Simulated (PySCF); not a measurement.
## Electronic structure of BH6NSe (SMILES [NH3+][BH2-][SeH]) in real space

Input

```
# [NH3+][BH2-][SeH]
import pyscf.grad
from pyscf import gto, dft

molecule = gto.M(
    atom='start.xyz',
    basis='def2-tzvpd',
    max_memory=3720,
    verbose=3,
)

mf = dft.RKS(molecule, xc='pbe0')
mf = mf.density_fit(auxbasis='def2-universal-jkfit')
mf.conv_tol = 1e-09
mf.max_cycle = 100
mf.grids.level = 3
mf.kernel()
if not mf.converged:
    mf = mf.newton().run(mf.mo_coeff, mf.mo_occ)

e_tot = mf.e_tot
print('E(%s) = %.9f' % ('PBE0', e_tot))
grad = mf.Gradients().kernel()
mf.analyze()
```

Launched as:

```sh
OMP_NUM_THREADS=2 python input.py
```

Geometry: PBE0-D4/def2-SVP.

These are results of Gaussian-basis quantum chemistry of an isolated molecule with PySCF, energy and nuclear gradient, functional PBE0 (PySCF), not measurements.

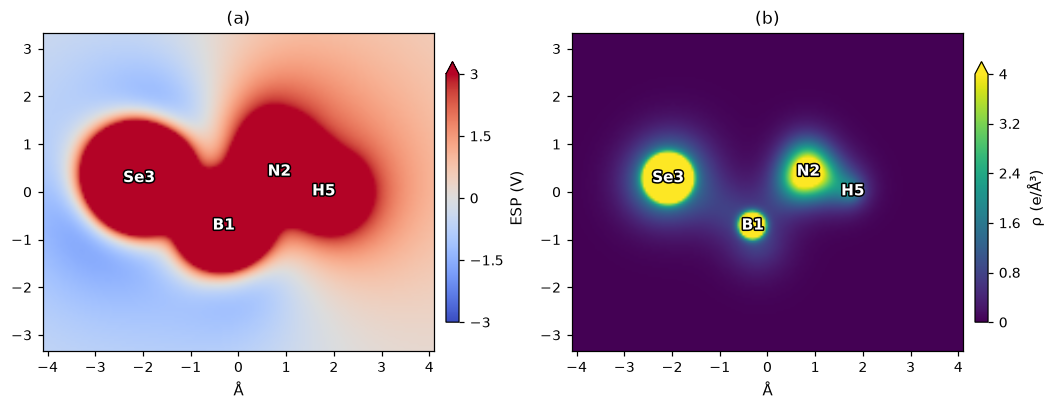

Figure 1. (a) molecular electrostatic potential; (b) electron density on the plane of atoms N2, B1 and Se3.

Q: Describe what can be read from this map.

A:
- The section cuts through B, N, Se and H sites.
- B–N (1.63 Å): the density is about 1.2 e/Å³ at the midpoint.
- B–Se (2.03 Å): ρ at the midpoint is about 0.89 e/Å³, with its minimum of 0.77 e/Å³ about 0.7 Å from B.
- N–H (1.02 Å): ρ at the midpoint is about 2.9 e/Å³.
- In this plane, outside the dense part of the molecule, the potential is most negative (−1.6 V) near Se3.

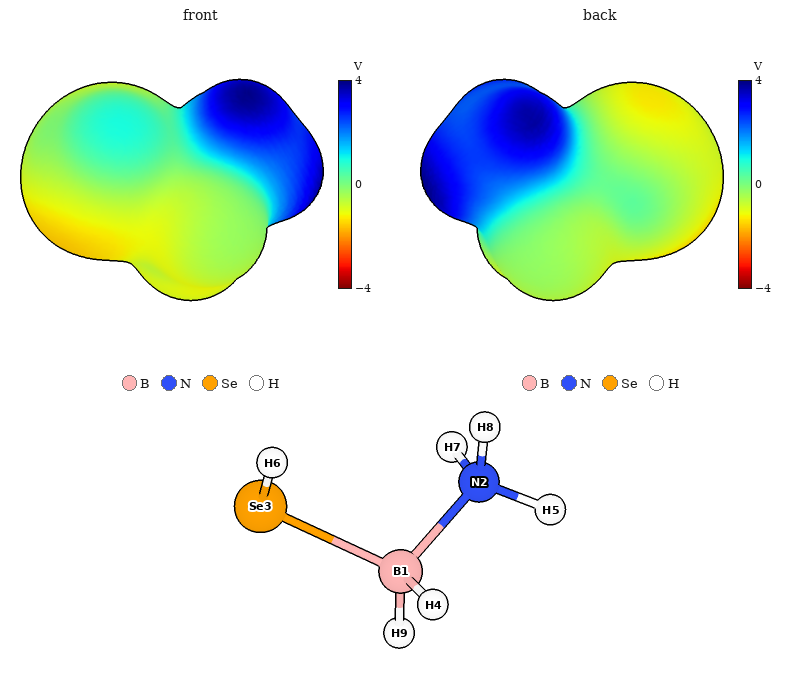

Figure 2. The electrostatic potential painted on the density surface at 0.004 e/bohr³, seen from the front and from behind; the colour scale runs from red (negative) to blue (positive). The bare structure is drawn below in the same view.

Q: Where is the surface potential most negative and most positive?

A: The most negative region (about −1.5 V) lies over Se3, the most positive (about +3.9 V) over H5 and H8.

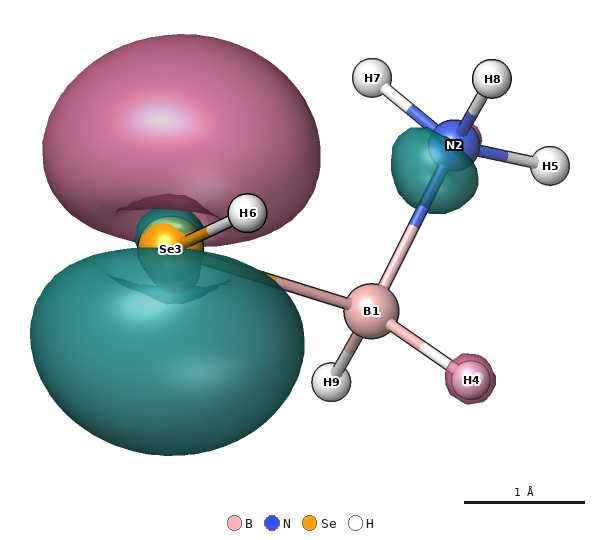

Figure 3. One frontier orbital at ±0.15 Å⁻³ᐟ² (teal and pink are the two phases), seen at an oblique angle.

Q: Which orbital is it: HOMO or LUMO?

A: The HOMO, at −6.07 eV. It lies mainly on Se3 (about 85 %); largely a lone pair of Se3.

The PySCF run behind this (9 atoms in its input) took 14 s of wall time on 2 threads of AMD EPYC 9B14 (Zen 4). The host was shared with other jobs.
